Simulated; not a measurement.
C$_{2}$H$_{11}$PSi$_{2}$ (SMILES C[SiH](P)C[SiH3])

```xyz
16

C    -1.6682    1.5425   -0.9215
Si   -0.4504    0.7156    0.2253
P    -1.5721   -0.4181    1.7556
C     0.6443   -0.4224   -0.7782
Si    2.0806   -1.0290    0.2511
H    -2.2908    0.7700   -1.4179
H    -1.1169    2.1232   -1.6892
H    -2.3199    2.2248   -0.3384
H     0.3678    1.7497    0.8759
H    -1.7763   -1.5669    0.8904
H    -0.3840   -0.9577    2.3899
H     0.0515   -1.2877   -1.1389
H     1.0410    0.1373   -1.6498
H     1.5994   -1.9143    1.3206
H     3.0023   -1.7859   -0.6085
H     2.7918    0.1189    0.8334
```

Level of theory: SCF PBE0-DH, Gaussian basis.

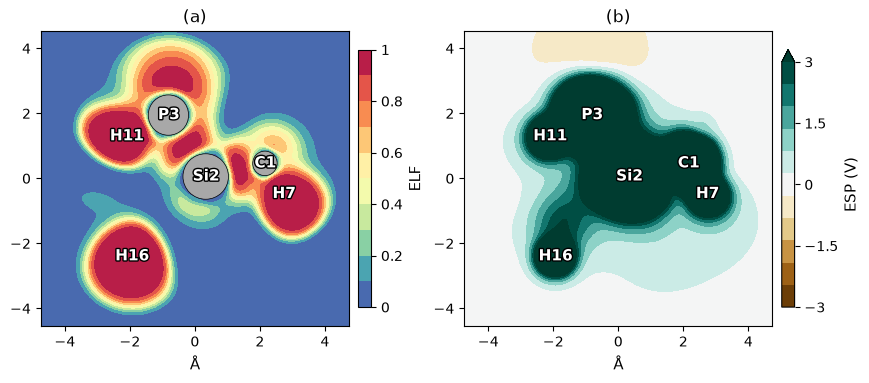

Figure 1. (a) electron localisation function; (b) molecular electrostatic potential on the plane of atoms C1, Si2 and P3. Grey discs cover the atomic cores in the ELF map.

Q: Read the bonding off the picture.

A:
- The plane passes through C, Si, P and H nuclei.
- C–Si (1.87 Å): the ELF peaks at about 0.95 between the atoms; a covalent bond.
- Si–P (2.21 Å): the ELF peaks at about 0.95 between the atoms; localised, covalent bonding.
- C–H (1.11 Å): the ELF climbs to about 1 towards the hydrogen, as it does in any bond to H: a covalent bond by its length.
- P–H (1.45 Å): the ELF climbs to about 1 towards the hydrogen.
- The ELF also peaks beside P3, away from the bonds: lone-pair regions.
- In this plane, outside the dense part of the molecule, the potential is most negative (−0.7 V) near P3.

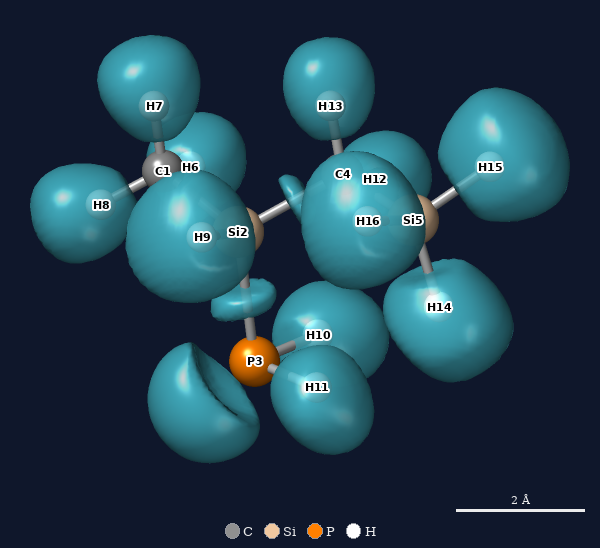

Figure 2. Isosurface of the electron localisation function at 0.9 (cyan), seen at a tilt. Only the valence region is drawn (cores and ρ < 0.01 e/Å³ removed).

Q: What do the ELF domains correspond to?

A: At this value the surface marks out three regions between bonded C–Si atoms (shared pairs), one region between bonded P–Si atoms (shared pairs), eleven regions around hydrogen nuclei and one lobe on P, pointing away from the bonds (lone pairs).

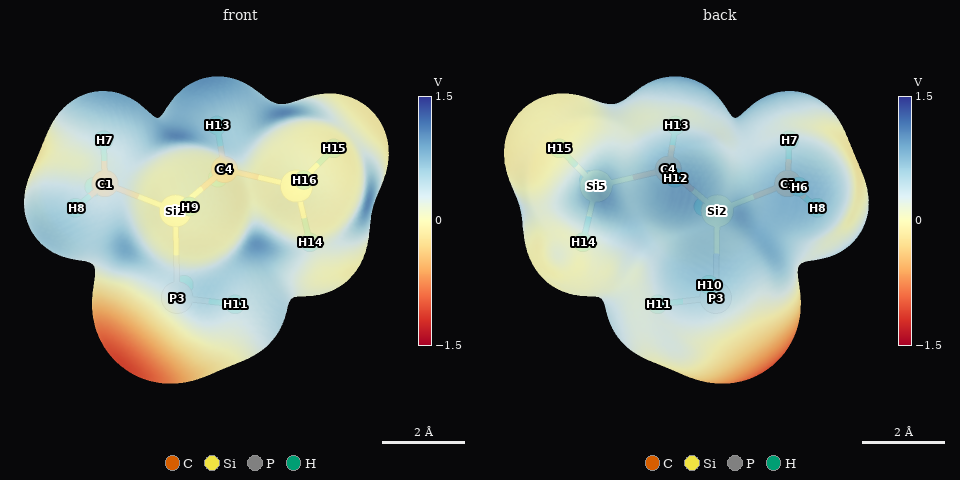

Figure 3. The electrostatic potential painted on the density surface at 0.002 e/bohr³, seen from the front and from behind; red is negative and blue positive.

Q: Describe the electrostatic potential map.

A: The most negative region (about −1.0 V) lies over P3, the most positive (about +1.0 V) over Si2, Si5, H12 and H13.

Time and hardware: the run behind this (16 atoms in its input) needed 12 s (wall time) on one thread of Intel Xeon Platinum 8488C (Sapphire Rapids). The host was shared, so the time is rough. The program was a development build.
